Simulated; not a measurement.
# CH5ClSn: geometry relaxation

The run: geometry relaxation of CH5ClSn. Method and program: RKS PBE/def2-SVP.

The input holds or restrains some coordinates. It belongs to a series of runs on one base structure; here: pulled along the bonds that form and break, towards end A. Figures and captions count atoms from 1; the log counts them from 0 in places.

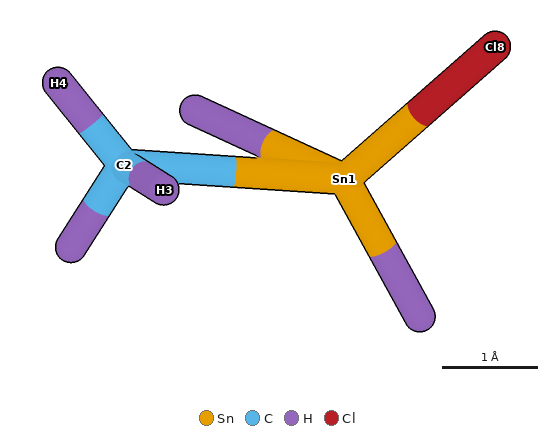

**Figure 1.** The structure as given in the input (stick view, seen at a tilt; atoms are numbered from 1 in the order of the input). Sticks mark near contacts. Bond lengths as drawn: Cl–Sn 2.41 Å, C–H 1.11 Å, C–Sn 2.35 Å and H–Sn 1.74 to 1.94 Å.

## The input
```yaml
crystal:
  periodic: [false, false, false]
  atoms:
    - { symbol: Sn, position_ang: [0.0, 0.0, 0.0] }
    - { symbol: C, position_ang: [1.4021, 0.0, 1.8859] }
    - { symbol: H, position_ang: [0.4025, -0.3092, 2.2564] }
    - { symbol: H, position_ang: [2.1697, -0.7111, 2.2564] }
    - { symbol: H, position_ang: [1.6341, 1.0203, 2.2564] }
    - { symbol: H, position_ang: [1.889, 0.0, 0.442] }
    - { symbol: H, position_ang: [-0.8195, 1.4198, -0.5794] }
    - { symbol: Cl, position_ang: [-1.1351, -1.9666, -0.8025] }
basis:
  gaussian: { orbitals: def2-SVP }
hamiltonian:
  xc: pbe
relax:
  f_tol: 0.15
  max_steps: 25
  restrain:
    - { distance: [1, 5], at: 2.31, k: 30.0 }
    - { distance: [0, 1], at: 2.15, k: 30.0 }
    - { distance: [0, 5], at: 1.74, k: 30.0 }
```

Command:
```bash
dft run input.yaml --threads 1 --pin off --max-ram 2048MiB --backend cpu --events-out ev --progress --plain --runs-dir out
```

## What the program printed
```
The last accepted step is kept in [file] (removed where the run ends without a failure and the disk answers)
Engine: dft, aarch64-unknown-linux-gnu
Functional definition: PBE
  parameter kappa = 0.804
  parameter beta = 0.06672455060314922
  exchange = pbe_x(kappa = kappa, mu = beta*pi^2/3)
  correlation = pbe_c(beta = beta)
934 factors; their error is unknown
mean field evaluation 1: about -19447.9828 eV, gradient 5.8e1 eV
mean field evaluation 2: about -19421.4074 eV, gradient 9.7e1 eV
mean field evaluation 4: about -19453.0583 eV, gradient 2.7e1 eV
mean field evaluation 8: about -19456.9813 eV, gradient 5.8e0 eV
mean field evaluation 16: about -19457.0845 eV, gradient 1.2e-1 eV
mean field evaluation 32: about -19456.9135 eV, gradient 4.1e0 eV
mean field -19457.08470598 eV, -715.0346744592 hartree, gradient 1.6e-6 eV, S^2 0.000000; 3 other end points of the search recorded, 0 dependent functions left out
the calculation of the forces begins
reference -19457.08474436 eV, -715.0346758695 hartree; 25, 25 occupied and 58, 58 virtual orbitals, 934 factors
relax step   1: F+E_penalty+E_count = -19457.08470598 eV  Δ(F+E_penalty+E_count) = +0.000e0 eV  max|allowed force component| = 3.739e0 eV/Å  E_restraint = 10.47216071 eV  max|allowed force component, restraints' pulls added| = 2.419e1 eV/Å  Δτ_max = 0.0000 Å  (184 SCF iters, accepted)
  distance C 1 - H 5 = 1.5238 Å
  distance Sn 0 - C 1 = 2.3500 Å
  distance Sn 0 - H 5 = 1.9400 Å
these checks for a lower state are left out or cut short: starts, cluster_reference, orbital_swaps, neighbouring_geometries, increment
934 factors; their error is unknown
mean field evaluation 64: about -19457.9859 eV, gradient 8.2e-4 eV
mean field -19457.98585419 eV, -715.0677910451 hartree, gradient 2.0e-5 eV, S^2 0.000000; 0 other end points of the search recorded, 0 dependent functions left out
the calculation of the forces begins
reference -19457.98589260 eV, -715.0677924565 hartree; 25, 25 occupied and 58, 58 virtual orbitals, 934 factors
relax step   2: F+E_penalty+E_count = -19457.98585419 eV  Δ(F+E_penalty+E_count) = -9.011e-1 eV  max|allowed force component| = 2.620e0 eV/Å  E_restraint = 3.96284104 eV  max|allowed force component, restraints' pulls added| = 1.630e1 eV/Å  Δτ_max = 0.1948 Å  (34 SCF iters, accepted)
  distance C 1 - H 5 = 1.8343 Å
  distance Sn 0 - C 1 = 2.3333 Å
  distance Sn 0 - H 5 = 1.8059 Å
these checks for a lower state are left out or cut short: starts, cluster_reference, orbital_swaps, neighbouring_geometries, increment
934 factors; their error is unknown
mean field -19458.85599147 eV, -715.0997680002 hartree, gradient 2.2e-5 eV, S^2 0.000000; 0 other end points of the search recorded, 0 dependent functions left out
the calculation of the forces begins
reference -19458.85603004 eV, -715.0997694178 hartree; 25, 25 occupied and 58, 58 virtual orbitals, 934 factors
relax step   3: F+E_penalty+E_count = -19458.85599147 eV  Δ(F+E_penalty+E_count) = -8.701e-1 eV  max|allowed force component| = 3.344e0 eV/Å  E_restraint = 0.80044936 eV  max|allowed force component, restraints' pulls added| = 7.746e0 eV/Å  Δτ_max = 0.1949 Å  (34 SCF iters, accepted)
  distance C 1 - H 5 = 2.1232 Å
  distance Sn 0 - C 1 = 2.2840 Å
  distance Sn 0 - H 5 = 1.7629 Å
these checks for a lower state are left out or cut short: starts, cluster_reference, orbital_swaps, neighbouring_geometries, increment
934 factors; their error is unknown
mean field -19460.08274578 eV, -715.1448503897 hartree, gradient 1.5e-5 eV, S^2 0.000000; 0 other end points of the search recorded, 0 dependent functions left out
the calculation of the forces begins
reference -19460.08278431 eV, -715.1448518054 hartree; 25, 25 occupied and 58, 58 virtual orbitals, 934 factors
relax step   4: F+E_penalty+E_count = -19460.08274578 eV  Δ(F+E_penalty+E_count) = -1.227e0 eV  max|allowed force component| = 1.913e0 eV/Å  E_restraint = 0.02731066 eV  max|allowed force component, restraints' pulls added| = 1.764e0 eV/Å  Δτ_max = 0.1949 Å  (27 SCF iters, accepted)
  distance C 1 - H 5 = 2.3142 Å
  distance Sn 0 - C 1 = 2.1916 Å
  distance Sn 0 - H 5 = 1.7485 Å
these checks for a lower state are left out or cut short: starts, cluster_reference, orbital_swaps, neighbouring_geometries, increment
934 factors; their error is unknown
mean field -19460.71201598 eV, -715.1679756427 hartree, gradient 1.5e-5 eV, S^2 0.000000; 0 other end points of the search recorded, 0 dependent functions left out
the calculation of the forces begins
reference -19460.71205418 eV, -715.1679770466 hartree; 25, 25 occupied and 58, 58 virtual orbitals, 934 factors
relax step   5: F+E_penalty+E_count = -19460.71201598 eV  Δ(F+E_penalty+E_count) = -6.293e-1 eV  max|allowed force component| = 1.638e0 eV/Å  E_restraint = 0.05790950 eV  max|allowed force component, restraints' pulls added| = 5.202e-1 eV/Å  Δτ_max = 0.1971 Å  (26 SCF iters, accepted)
  distance C 1 - H 5 = 2.3698 Å
  distance Sn 0 - C 1 = 2.1466 Å
  distance Sn 0 - H 5 = 1.7235 Å
these checks for a lower state are left out or cut short: starts, cluster_reference, orbital_swaps, neighbouring_geometries, increment
934 factors; their error is unknown
mean field evaluation 96: about -19460.8362 eV, gradient 7.5e-6 eV
mean field -19460.83617151 eV, -715.1725382746 hartree, gradient 7.5e-6 eV, S^2 0.000000; 0 other end points of the search recorded, 0 dependent functions left out
the calculation of the forces begins
reference -19460.83620978 eV, -715.1725396809 hartree; 25, 25 occupied and 58, 58 virtual orbitals, 934 factors
relax step   6: F+E_penalty+E_count = -19460.83617151 eV  Δ(F+E_penalty+E_count) = -1.242e-1 eV  max|allowed force component| = 1.507e0 eV/Å  E_restraint = 0.06716486 eV  max|allowed force component, restraints' pulls added| = 5.042e-1 eV/Å  Δτ_max = 0.1885 Å  (26 SCF iters, accepted)
  distance C 1 - H 5 = 2.3718 Å
  distance Sn 0 - C 1 = 2.1429 Å
  distance Sn 0 - H 5 = 1.7152 Å
these checks for a lower state are left out or cut short: starts, cluster_reference, orbital_swaps, neighbouring_geometries, increment
934 factors; their error is unknown
mean field -19460.85384330 eV, -715.1731877008 hartree, gradient 1.4e-5 eV, S^2 0.000000; 0 other end points of the search recorded, 0 dependent functions left out
the calculation of the forces begins
reference -19460.85388167 eV, -715.1731891107 hartree; 25, 25 occupied and 58, 58 virtual orbitals, 934 factors
relax step   7: F+E_penalty+E_count = -19460.85384330 eV  Δ(F+E_penalty+E_count) = -1.767e-2 eV  max|allowed force component| = 1.474e0 eV/Å  E_restraint = 0.06137437 eV  max|allowed force component, restraints' pulls added| = 2.672e-1 eV/Å  Δτ_max = 0.0726 Å  (26 SCF iters, accepted)
  distance C 1 - H 5 = 2.3700 Å
  distance Sn 0 - C 1 = 2.1403 Å
  distance Sn 0 - H 5 = 1.7200 Å
these checks for a lower state are left out or cut short: starts, cluster_reference, orbital_swaps, neighbouring_geometries, increment
934 factors; their error is unknown
mean field -19460.85966626 eV, -715.1734016907 hartree, gradient 1.3e-5 eV, S^2 0.000000; 0 other end points of the search recorded, 0 dependent functions left out
the calculation of the forces begins
reference -19460.85970469 eV, -715.1734031028 hartree; 25, 25 occupied and 58, 58 virtual orbitals, 934 factors
relax step   8: F+E_penalty+E_count = -19460.85966626 eV  Δ(F+E_penalty+E_count) = -5.823e-3 eV  max|allowed force component| = 1.437e0 eV/Å  E_restraint = 0.05653308 eV  max|allowed force component, restraints' pulls added| = 1.181e-1 eV/Å  Δτ_max = 0.0966 Å  (25 SCF iters, accepted)
  distance C 1 - H 5 = 2.3683 Å
  distance Sn 0 - C 1 = 2.1400 Å
  distance Sn 0 - H 5 = 1.7235 Å
934 factors; their error is unknown
mean field evaluation 128: about -19460.8597 eV, gradient 1.1e-4 eV
```

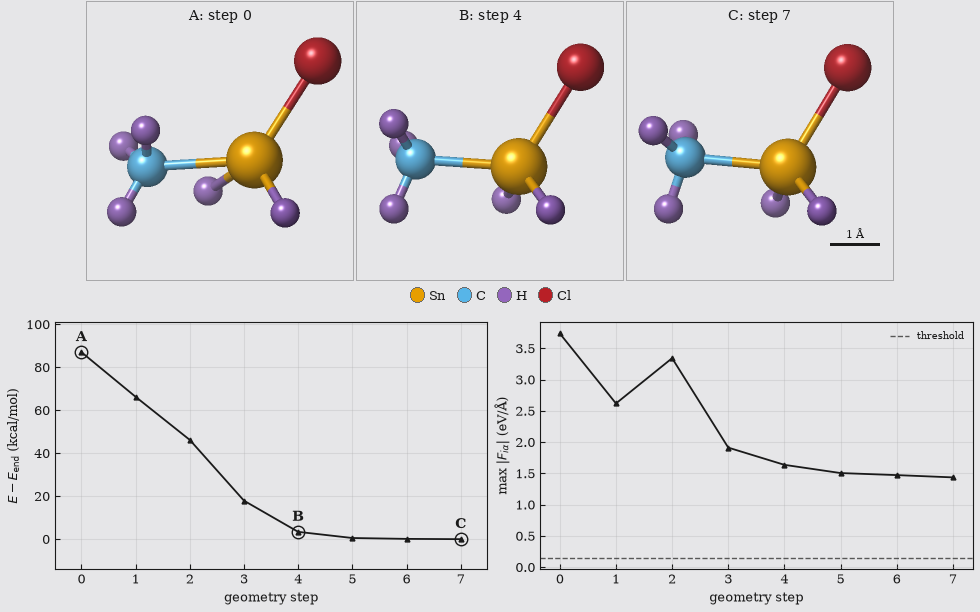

**Figure 2.** Frames of the restrained relaxation (ball-and-stick view, seen at a tilt) above the curves, on which the letters mark them (the first geometry is step 0 here and step 1 in the log).

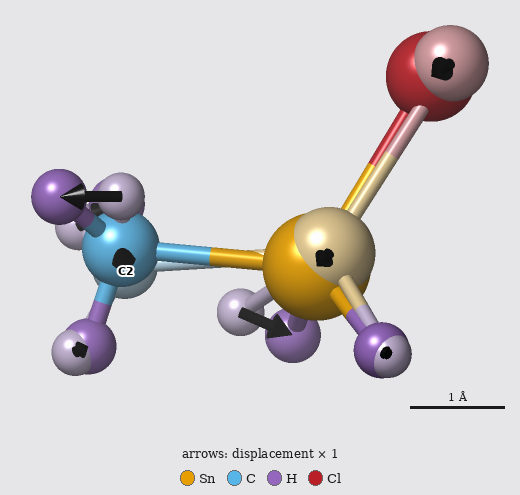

**Figure 3.** Start (faint) and end (solid) with the displacements as black arrows, at true length (ball-and-stick view, seen at a tilt). The two geometries are laid on each other by the best rigid fit. The largest move after the best rigid fit is that of H3, 0.69 Å. By element the largest moves are H 0.69 Å, Cl 0.37 Å, C 0.36 Å, Sn 0.25 Å. Among the contacts that change: Sn1–H6 1.940 → 1.723 Å, Sn1–C2 2.350 → 2.140 Å, Sn1–Cl8 2.408 → 2.379 Å, Sn1–H7 1.739 → 1.720 Å. Among the angles that change: Sn1–C2–H3 74.4° → 121.2°, C2–Sn1–H6 40.2° → 74.7°, Sn1–C2–H4 132.9° → 103.7°. After 7 geometry steps the energy has fallen by 87.1 kcal/mol. The largest force component goes from 3.7 to 1.4 eV/Å. (Atoms are counted from 1 in the order of the input.)

```
mean field -19460.85966626 eV, -715.1734016907 hartree, gradient 1.3e-5 eV, S^2 0.000000; 1 other end points of the search recorded, 0 dependent functions left out
the calculation of the forces begins
reference -19460.85970469 eV, -715.1734031028 hartree; 25, 25 occupied and 58, 58 virtual orbitals, 934 factors
Total energy: -19460.85970469 eV, -715.1734031028 hartree
Atom 0 at     0.232625     0.080890     0.063119 Å, force     0.545407     0.029141     0.146918 eV/Å
Atom 1 at     1.063928    -0.037546     2.031531 Å, force    -0.652716    -0.047066     1.284677 eV/Å
Atom 2 at     0.414371    -0.156620     2.923483 Å, force     0.061604     0.005475    -0.041811 eV/Å
Atom 3 at     1.775336    -0.886138     1.966026 Å, force    -0.102456     0.055991     0.004788 eV/Å
Atom 4 at     1.646119     0.905690     2.124373 Å, force    -0.058218    -0.094080    -0.020415 eV/Å
Atom 5 at     1.940923     0.103115    -0.163877 Å, force     0.195902     0.070601    -1.437141 eV/Å
Atom 6 at    -0.742302     1.369834    -0.525346 Å, force    -0.012741    -0.027893     0.046133 eV/Å
Atom 7 at    -0.788199    -1.926025    -0.704109 Å, force     0.023217     0.007831     0.016850 eV/Å
Dipole moment:     0.119448     0.414335     0.245220 e Å
```

## Trajectory as extended XYZ (Å, eV, eV/Å), 8 frames, from step=1 to step=8
```
8
Properties=species:S:1:pos:R:3:forces:R:3 step=1 energy=-19457.08471
Sn    0.0000    0.0000    0.0000    2.6677   0.1435  -3.7387
C     1.4021    0.0000    1.8859    0.1531   0.6943   1.7461
H     0.4025   -0.3092    2.2564    0.1763  -0.2065   1.0484
H     2.1697   -0.7111    2.2564   -0.2684  -0.2574  -0.4804
H     1.6341    1.0203    2.2564   -0.2989  -0.0655   0.0098
H     1.8890    0.0000    0.4420   -1.6989  -0.2281  -0.4755
H    -0.8195    1.4198   -0.5794   -0.4087  -0.0012   1.1128
Cl   -1.1351   -1.9666   -0.8025   -0.3223  -0.0791   0.7775
8
Properties=species:S:1:pos:R:3:forces:R:3 step=2 energy=-19457.98585
Sn    0.1094    0.0016    0.0081    1.7274   0.3880  -1.5533
C     1.3358    0.0058    1.9931   -0.2925  -0.1087   1.0149
H     0.3726   -0.3199    2.2939   -0.8608  -0.3918   2.6197
H     2.1587   -0.7134    2.2520   -0.5810   0.0733  -0.8763
H     1.6256    1.0299    2.2667   -0.4090   0.2536   0.0210
H     1.8993   -0.0037    0.2475   -0.5376  -0.1725  -2.4557
H    -0.8226    1.4156   -0.5589    0.4234  -0.6712   0.6088
Cl   -1.1361   -1.9627   -0.7872    0.5299   0.6294   0.6209
8
Properties=species:S:1:pos:R:3:forces:R:3 step=3 energy=-19458.85599
Sn    0.1707    0.0116    0.0642    1.1320   0.2454  -0.9487
C     1.2628    0.0016    2.0702    1.6967   0.1679  -0.2969
H     0.3408   -0.3310    2.3652   -2.2303  -0.7821   3.3437
H     2.1420   -0.7088    2.2279   -1.1408   0.3562  -0.7707
H     1.6133    1.0346    2.2641   -0.6471   0.0045   0.0953
H     1.9335   -0.0082    0.0557   -0.1124  -0.0787  -2.4334
H    -0.8048    1.3957   -0.5546    0.5759  -0.7112   0.4503
Cl   -1.1155   -1.9424   -0.7776    0.7260   0.7980   0.5604
8
Properties=species:S:1:pos:R:3:forces:R:3 step=4 energy=-19460.08275
Sn    0.2412    0.0228    0.0822    0.8288   0.0845  -0.7425
C     1.2009   -0.0030    2.0523   -0.8345  -0.4274   0.5786
H     0.2902   -0.3505    2.5524    0.3970   0.2337   1.6462
H     2.0845   -0.6900    2.1730   -0.8079   0.0219  -0.5439
H     1.5823    1.0215    2.2586   -0.6240  -0.0189   0.1291
H     1.9768   -0.0086   -0.1279   -0.0635  -0.0284  -1.9133
H    -0.7660    1.3553   -0.5307    0.4734  -0.4694   0.3718
Cl   -1.0671   -1.8943   -0.7447    0.6307   0.6039   0.4739
8
Properties=species:S:1:pos:R:3:forces:R:3 step=5 energy=-19460.71202
Sn    0.2865    0.0322    0.0307    0.5641   0.0290   0.0420
C     1.1196   -0.0193    2.0084   -0.6441   0.0026   1.3273
H     0.3522   -0.3272    2.7381    0.1563   0.1467   0.5202
H     1.9983   -0.6978    2.0861   -0.3468  -0.1170  -0.3906
H     1.5159    0.9994    2.2448   -0.3656  -0.1272  -0.0937
H     1.9948   -0.0113   -0.1939    0.1634  -0.0022  -1.6379
H    -0.7221    1.3315   -0.4976    0.1814  -0.0292   0.0795
Cl   -1.0025   -1.8543   -0.7013    0.2914   0.0972   0.1530
8
Properties=species:S:1:pos:R:3:forces:R:3 step=6 energy=-19460.83617
Sn    0.2698    0.0505    0.0242    0.3121   0.0161   0.3458
C     1.0586   -0.0257    2.0151   -0.5008  -0.3106   1.4849
H     0.3960   -0.2676    2.8874    0.2926   0.1114  -0.3162
H     1.8943   -0.7679    1.9454   -0.4270   0.1870   0.0679
H     1.5218    0.9745    2.1799   -0.1088  -0.0867  -0.0521
H     1.9733    0.0122   -0.1728    0.2785   0.0314  -1.5065
H    -0.6813    1.3926   -0.4860    0.0188  -0.0693  -0.0515
Cl   -0.8897   -1.9155   -0.6780    0.1346   0.1206   0.0278
8
Properties=species:S:1:pos:R:3:forces:R:3 step=7 energy=-19460.85384
Sn    0.2574    0.0687    0.0373    0.4377   0.0121   0.2995
C     1.0583   -0.0331    2.0195   -0.6059  -0.0874   1.3011
H     0.4045   -0.2229    2.8987    0.0919   0.0336  -0.1023
H     1.8415   -0.8175    1.9502   -0.1736   0.0560   0.0287
H     1.5647    0.9483    2.1519   -0.0336  -0.0625  -0.0160
H     1.9647    0.0385   -0.1691    0.2246   0.0728  -1.4737
H    -0.7101    1.3887   -0.4939    0.0156  -0.0467  -0.0257
Cl   -0.8382   -1.9175   -0.6795    0.0432   0.0222  -0.0116
8
Properties=species:S:1:pos:R:3:forces:R:3 step=8 energy=-19460.85967
Sn    0.2326    0.0809    0.0631    0.5454   0.0291   0.1469
C     1.0639   -0.0375    2.0315   -0.6527  -0.0471   1.2847
H     0.4144   -0.1566    2.9235    0.0616   0.0055  -0.0418
H     1.7753   -0.8861    1.9660   -0.1025   0.0560   0.0048
H     1.6461    0.9057    2.1244   -0.0582  -0.0941  -0.0204
H     1.9409    0.1031   -0.1639    0.1959   0.0706  -1.4371
H    -0.7423    1.3698   -0.5253   -0.0127  -0.0279   0.0461
Cl   -0.7882   -1.9260   -0.7041    0.0232   0.0078   0.0169
```

## Summary

- outcome: converged under the restraints of the input
- total energy: −19460.8597 eV
- mean-field energy: −19460.8597 eV
- largest force (length of the vector) at the end, held atoms and coordinates included: 1.452 eV/Å
- hardware: 1 thread of Arm Neoverse V2, 24 GiB of memory available, shared host
- wall time: 27 s
- peak memory: 0.15 GiB
